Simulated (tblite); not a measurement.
**C4H10O2SSi2: geometry relaxation**

- system: C4H10O2SSi2, SMILES O=S1(=O)C=C([SiH2][SiH3])CC1
- method: GFN2-xTB geometry optimisation, gas phase (tblite 0.8.0)

It belongs to a series of runs on one base structure; here: constitutional isomer.

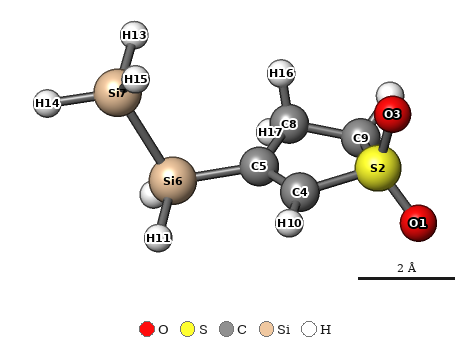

The structure as given in the input (ball-and-stick view, seen at a tilt; atoms are numbered from 1 in the order of the input).

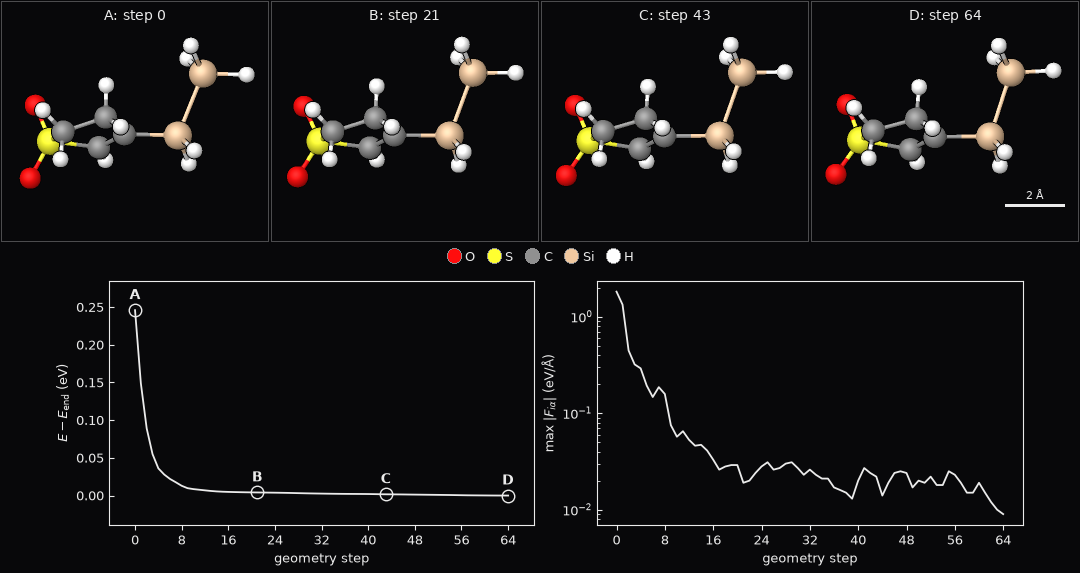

Frames of the relaxation (ball-and-stick view, seen at an oblique angle) above the curves, on which the letters mark them (steps are counted from 0).

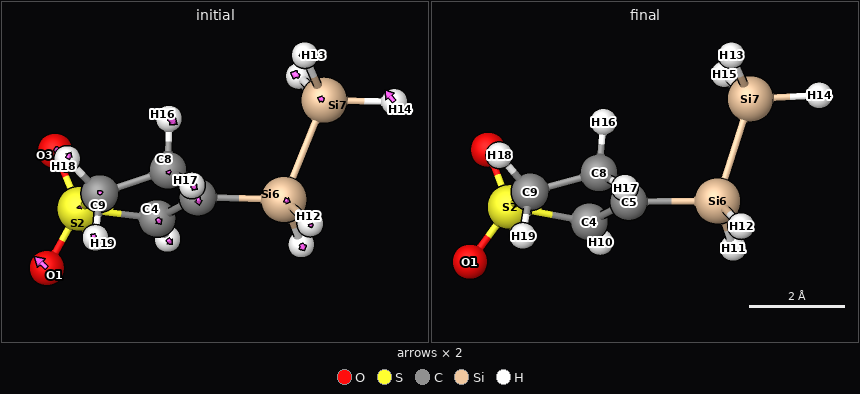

Before (left) and after (right) the relaxation, at one scale (ball-and-stick view, seen at an oblique angle). The pink arrows give the displacements, magnified 2 times. O1 moves most after the best rigid fit: 0.20 Å. Largest moves by element: O 0.20 Å, H 0.18 Å, C 0.10 Å, Si 0.08 Å, S 0.04 Å. Among the contacts that change: C5–Si6 1.833 → 1.892 Å, S2–C4 1.737 → 1.788 Å, C4–C5 1.359 → 1.318 Å, Si7–H13 1.503 → 1.468 Å. Among the angles that change: O1–S2–O3 123.4° → 117.3°, Si7–Si6–H11 110.4° → 115.6°, Si7–Si6–H12 110.2° → 113.8°. After 64 geometry steps the energy has fallen by 0.246 eV. Largest force component: 1.8 eV/Å at the start, 0.009 eV/Å at the end. (Atoms are counted from 1 in the order of the input.)

The input that produced these results follows, with the program's output.

The input
```
{"job": {"kind": "relax", "xc": "GFN2-xTB", "basis": "xTB"}, "charge": 0, "multiplicity": 1}
O     -3.458800     0.690800    -1.203500
S     -2.389700     0.982500    -0.294600
O     -2.297300     2.217300     0.457800
C     -0.864000     0.684800    -1.070200
C     -0.099700    -0.167500    -0.338200
Si     1.574300    -0.730200    -0.827700
Si     3.208100     0.341100     0.418300
C     -0.711100    -0.650400     0.948200
C     -2.212900    -0.387000     0.862600
H     -0.636500     1.146000    -2.001100
H      1.773000    -0.467200    -2.276600
H      1.645800    -2.202000    -0.611000
H      2.971300     0.087200     1.880900
H      4.564900    -0.166000     0.060100
H      3.161800     1.814900     0.188800
H     -0.286500    -0.103900     1.800600
H     -0.546000    -1.720400     1.119600
H     -2.658300    -0.121400     1.824800
H     -2.748100    -1.239200     0.442100
```

The first line tells a small driver script what to run in tblite; the rest is the geometry in Å.

Run as:
```bash
OMP_NUM_THREADS=1 python <driver script> task.json out
```

The program's output
```
step      E/eV     max force
  0    -773.82975    2.384
  1    -773.92697    1.985
  2    -773.98666    0.554
  3    -774.02068    0.480
  4    -774.03965    0.409
  5    -774.04778    0.196
  6    -774.05369    0.204
  7    -774.05812    0.295
  8    -774.06274    0.234
  9    -774.06590    0.103
 10    -774.06714    0.069
 11    -774.06797    0.072
 12    -774.06880    0.066
 13    -774.06960    0.062
 14    -774.07021    0.052
 15    -774.07061    0.048
 16    -774.07087    0.040
 17    -774.07107    0.039
 18    -774.07124    0.031
 19    -774.07138    0.032
 20    -774.07150    0.030
 21    -774.07160    0.021
 22    -774.07170    0.023
 23    -774.07180    0.026
 24    -774.07190    0.028
 25    -774.07202    0.032
 26    -774.07215    0.031
 27    -774.07232    0.039
 28    -774.07251    0.035
 29    -774.07269    0.036
 30    -774.07285    0.029
 31    -774.07298    0.037
 32    -774.07311    0.035
 33    -774.07323    0.025
 34    -774.07333    0.022
 35    -774.07342    0.021
 36    -774.07349    0.019
 37    -774.07354    0.021
 38    -774.07358    0.020
 39    -774.07362    0.015
 40    -774.07369    0.025
 41    -774.07380    0.031
 42    -774.07394    0.026
 43    -774.07404    0.024
 44    -774.07411    0.016
 45    -774.07417    0.020
 46    -774.07425    0.025
 47    -774.07436    0.026
 48    -774.07445    0.025
 49    -774.07454    0.020
 50    -774.07463    0.022
 51    -774.07472    0.022
 52    -774.07481    0.023
 53    -774.07490    0.018
 54    -774.07499    0.024
 55    -774.07512    0.034
 56    -774.07525    0.030
 57    -774.07537    0.021
 58    -774.07544    0.021
 59    -774.07550    0.020
 60    -774.07556    0.024
 61    -774.07562    0.020
 62    -774.07567    0.012
 63    -774.07569    0.011
 64    -774.07571    0.010
```

Trajectory as extended XYZ (Å, eV, eV/Å), 6 of the 65 frames kept, from step=0 to step=64
```
19
Properties=species:S:1:pos:R:3:forces:R:3 step=0 energy=-773.82975
O    -3.4588    0.6908   -1.2035   -0.4780   0.5410  -0.0290
S    -2.3897    0.9825   -0.2946    0.1560   0.1210   0.7860
O    -2.2973    2.2173    0.4578   -0.5420  -0.1900  -0.5510
C    -0.8640    0.6848   -1.0702    1.6860  -1.3920   0.9090
C    -0.0997   -0.1675   -0.3382   -1.8160   1.2820  -0.8620
Si    1.5743   -0.7302   -0.8277    1.4140  -0.4820  -0.5470
Si    3.2081    0.3411    0.4183    0.1230   0.1790   0.3280
C    -0.7111   -0.6504    0.9482   -0.5960   0.1080   0.0330
C    -2.2129   -0.3870    0.8626   -0.1610  -0.5240   0.7480
H    -0.6365    1.1460   -2.0011    0.2100   0.0370  -0.1880
H     1.7730   -0.4672   -2.2766   -0.1650  -0.1320   0.2840
H     1.6458   -2.2020   -0.6110   -0.1420   0.2710  -0.1060
H     2.9713    0.0872    1.8809    0.2020   0.1510  -0.5270
H     4.5649   -0.1660    0.0601   -0.4250   0.2170   0.1780
H     3.1618    1.8149    0.1888    0.1080  -0.4600   0.1390
H    -0.2865   -0.1039    1.8006    0.0580  -0.0400  -0.2210
H    -0.5460   -1.7204    1.1196    0.2440   0.1760  -0.1300
H    -2.6583   -0.1214    1.8248    0.0750   0.0030  -0.2160
H    -2.7481   -1.2392    0.4421    0.0490   0.1360  -0.0270
19
Properties=species:S:1:pos:R:3:forces:R:3 step=13 energy=-774.06960
O    -3.5121    0.7658   -1.1721   -0.0160  -0.0100   0.0280
S    -2.4064    0.9811   -0.2777    0.0290   0.0040  -0.0380
O    -2.3611    2.2378    0.4230    0.0120  -0.0160   0.0210
C    -0.8377    0.6613   -1.0703    0.0430  -0.0300  -0.0280
C    -0.1161   -0.1846   -0.3610    0.0280   0.0090  -0.0130
Si    1.6268   -0.7498   -0.8395   -0.0110   0.0000  -0.0100
Si    3.2142    0.3529    0.4370   -0.0440  -0.0280  -0.0340
C    -0.7337   -0.6569    0.9335    0.0220   0.0050  -0.0370
C    -2.2298   -0.4150    0.8945   -0.0130   0.0120   0.0030
H    -0.5740    1.1275   -1.9975   -0.0430   0.0190   0.0110
H     1.7453   -0.5095   -2.2829   -0.0090  -0.0270   0.0260
H     1.6189   -2.2102   -0.6461   -0.0130   0.0250  -0.0100
H     3.0156    0.1164    1.8687    0.0080   0.0070   0.0460
H     4.5547   -0.1282    0.1022    0.0370   0.0050   0.0110
H     3.1936    1.7992    0.2223    0.0060   0.0320   0.0110
H    -0.2752   -0.0910    1.7499   -0.0050   0.0160  -0.0090
H    -0.4945   -1.7097    1.0949   -0.0240  -0.0260   0.0030
H    -2.6630   -0.1339    1.8462    0.0020   0.0160   0.0350
H    -2.7754   -1.2440    0.4557   -0.0080  -0.0120  -0.0150
19
Properties=species:S:1:pos:R:3:forces:R:3 step=26 energy=-774.07215
O    -3.5251    0.7722   -1.1554   -0.0030   0.0100   0.0100
S    -2.4051    0.9790   -0.2769    0.0070   0.0000  -0.0020
O    -2.3386    2.2339    0.4259   -0.0040  -0.0090   0.0060
C    -0.8437    0.6544   -1.0820    0.0040  -0.0070  -0.0120
C    -0.1158   -0.1874   -0.3750   -0.0140   0.0140   0.0100
Si    1.6302   -0.7520   -0.8415   -0.0130   0.0180   0.0220
Si    3.2133    0.3535    0.4435    0.0010   0.0040   0.0010
C    -0.7318   -0.6594    0.9210    0.0000  -0.0090   0.0060
C    -2.2288   -0.4161    0.8939    0.0080   0.0130  -0.0020
H    -0.5960    1.1361   -2.0045    0.0110  -0.0030  -0.0260
H     1.7465   -0.5291   -2.2858    0.0120   0.0000  -0.0100
H     1.6082   -2.2103   -0.6441    0.0070  -0.0070   0.0070
H     3.0201    0.1239    1.8807   -0.0050  -0.0020  -0.0180
H     4.5636   -0.1166    0.1182   -0.0220   0.0080   0.0070
H     3.1925    1.8035    0.2344   -0.0050  -0.0170   0.0030
H    -0.2699   -0.0914    1.7342    0.0010   0.0040  -0.0070
H    -0.4963   -1.7127    1.0852   -0.0030  -0.0160  -0.0080
H    -2.6522   -0.1277    1.8489    0.0090  -0.0130   0.0040
H    -2.7810   -1.2444    0.4599    0.0100   0.0130   0.0090
19
Properties=species:S:1:pos:R:3:forces:R:3 step=38 energy=-774.07358
O    -3.5437    0.7939   -1.1276    0.0060   0.0010  -0.0020
S    -2.4035    0.9837   -0.2718    0.0040   0.0030   0.0000
O    -2.3092    2.2345    0.4347    0.0070   0.0070  -0.0050
C    -0.8553    0.6458   -1.1018   -0.0030   0.0030   0.0000
C    -0.1203   -0.1882   -0.3929    0.0010  -0.0010  -0.0070
Si    1.6303   -0.7512   -0.8418    0.0010   0.0000  -0.0040
Si    3.2018    0.3584    0.4522   -0.0100   0.0000  -0.0030
C    -0.7266   -0.6621    0.9063    0.0110  -0.0080   0.0000
C    -2.2217   -0.4126    0.8956    0.0060  -0.0020   0.0050
H    -0.6137    1.1211   -2.0299   -0.0020  -0.0020   0.0020
H     1.7703   -0.5443   -2.2869   -0.0050  -0.0040   0.0040
H     1.6102   -2.2071   -0.6221    0.0040   0.0000  -0.0100
H     3.0026    0.1199    1.8863   -0.0070   0.0040  -0.0030
H     4.5551   -0.1050    0.1343   -0.0060   0.0040   0.0000
H     3.1738    1.8075    0.2445   -0.0030   0.0010   0.0080
H    -0.2529   -0.1015    1.7174    0.0020   0.0000   0.0040
H    -0.4953   -1.7181    1.0584    0.0040  -0.0150   0.0120
H    -2.6307   -0.1265    1.8573   -0.0070   0.0040   0.0010
H    -2.7810   -1.2390    0.4684   -0.0040   0.0050  -0.0020
19
Properties=species:S:1:pos:R:3:forces:R:3 step=51 energy=-774.07472
O    -3.5422    0.8151   -1.1049   -0.0020   0.0050   0.0010
S    -2.3877    0.9920   -0.2657   -0.0080  -0.0070   0.0190
O    -2.2629    2.2453    0.4318    0.0000   0.0030  -0.0030
C    -0.8568    0.6285   -1.1128    0.0110   0.0090   0.0050
C    -0.1210   -0.2069   -0.4066    0.0070  -0.0060   0.0060
Si    1.6315   -0.7613   -0.8561   -0.0010  -0.0100   0.0010
Si    3.1702    0.3702    0.4581    0.0020  -0.0030   0.0000
C    -0.7178   -0.6712    0.9008   -0.0070  -0.0060   0.0000
C    -2.2107   -0.4038    0.9036    0.0110  -0.0120   0.0020
H    -0.6200    1.1004   -2.0433    0.0080   0.0000  -0.0170
H     1.7765   -0.5579   -2.3011   -0.0060   0.0040   0.0050
H     1.6299   -2.2180   -0.6359   -0.0030   0.0140  -0.0070
H     2.9540    0.1221    1.8880   -0.0030  -0.0080   0.0040
H     4.5290   -0.0817    0.1497    0.0100   0.0060   0.0070
H     3.1371    1.8216    0.2709   -0.0130   0.0000  -0.0130
H    -0.2285   -0.1149    1.7064   -0.0130  -0.0080  -0.0130
H    -0.4973   -1.7303    1.0527   -0.0020   0.0090   0.0060
H    -2.6107   -0.1182    1.8698    0.0060   0.0080  -0.0180
H    -2.7824   -1.2218    0.4755    0.0020   0.0030   0.0130
19
Properties=species:S:1:pos:R:3:forces:R:3 step=64 energy=-774.07571
O    -3.5371    0.8375   -1.0887    0.0030  -0.0020   0.0030
S    -2.3713    0.9968   -0.2617    0.0050   0.0030  -0.0080
O    -2.2207    2.2483    0.4343   -0.0040   0.0000  -0.0040
C    -0.8511    0.6144   -1.1212    0.0000   0.0090   0.0040
C    -0.1185   -0.2245   -0.4156   -0.0010   0.0040  -0.0040
Si    1.6344   -0.7727   -0.8689    0.0010  -0.0010  -0.0020
Si    3.1455    0.3742    0.4637   -0.0010  -0.0010   0.0010
C    -0.7116   -0.6806    0.8961    0.0020   0.0000  -0.0030
C    -2.2009   -0.3979    0.9097   -0.0030   0.0060  -0.0010
H    -0.6127    1.0812   -2.0545   -0.0060  -0.0040   0.0030
H     1.7716   -0.5569   -2.3125    0.0060   0.0020   0.0010
H     1.6436   -2.2293   -0.6599   -0.0040  -0.0080  -0.0010
H     2.9082    0.1144    1.8887    0.0040   0.0030   0.0000
H     4.5204   -0.0453    0.1808    0.0000   0.0030   0.0010
H     3.0778    1.8240    0.2724   -0.0030  -0.0020   0.0000
H    -0.2128   -0.1261    1.6963    0.0030  -0.0010   0.0010
H    -0.4991   -1.7406    1.0504   -0.0030  -0.0050   0.0010
H    -2.5879   -0.0958    1.8756   -0.0010  -0.0040   0.0060
H    -2.7876   -1.2118    0.4956    0.0010  -0.0010   0.0010
```

Summary

| quantity | value |
| --- | --- |
| outcome | converged |
| total energy | −774.0757 eV |
| hardware | 1 CPU thread, shared host |
| wall time | 1.2 s |
| peak memory | 0.18 GiB |

Hardware: one thread of Arm Neoverse N1. The machine was shared with other jobs.
